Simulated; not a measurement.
Ligand exchange: C2H9ClSi2 + NaOH → C2H10OSi2 + NaCl

Species: C2H9ClSi2 `C[SiH2]C[SiH2]Cl`, singlet; NaOH `[OH][Na]`, singlet; C2H10OSi2 `C[SiH2]C[SiH2]O`, singlet; NaCl, singlet. The partners trade Cl for OH: Si–Cl and Na–OH bonds give way to Si–OH and Na–Cl.

Shapes, held fixed at every level: PBE0-D4/def2-TZVP. Flexible molecules stand in one conformer, not always the lowest. Programs: an electronic-structure code. Electronic energies: no zero-point or thermal term.

| level | kind | ΔE (kJ/mol) | less CCSD(T)/def2-TZVPP |
| --- | --- | --- | --- |
| r2SCAN-D4/def2-TZVPP | meta-GGA | -142.3 | +0.6 |
| PBE0-D4/def2-TZVPP | global hybrid | -141.8 | +1.1 |
| wB97M-V/def2-TZVPP | range-separated hybrid | -143.3 | -0.4 |
| wB97X-V/def2-TZVPP | range-separated hybrid | -143.4 | -0.5 |
| B2PLYP/def2-TZVPP | double hybrid | -141.5 | +1.4 |
| CCSD/def2-TZVPP | coupled cluster or CI | -146.3 | -3.4 |
| CCSD(T)/def2-TZVPP | coupled cluster or CI | -142.9 | 0.0 |

The highest level, CCSD(T)/def2-TZVPP, gives ΔE = -142.9 kJ/mol; the levels span -146.3 to -141.5. The column of differences is taken from that level and isn't an error. No measured value is set beside it here. Correlated rows may include outer-core shells of Na, which these sets cover unevenly.

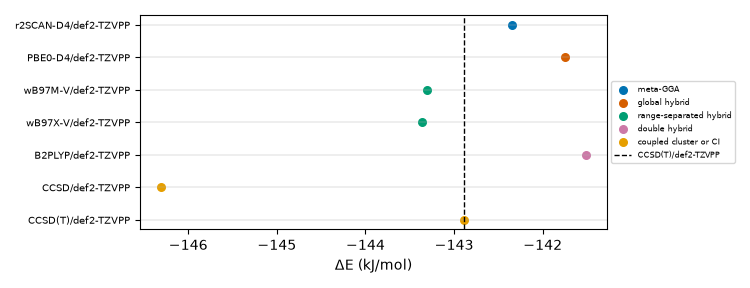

The values of the table, level by level.

Timing: 26 timed runs behind this (inputs of 2 to 15 atoms) took 0.4 to 6 s of wall time each (median 2.1 s), on 2 threads of AMD EPYC 7R13 (where recorded), plus one NVIDIA H100 GPU for 12 of the runs. Some hosts and some GPUs were shared, and the program was a development build.
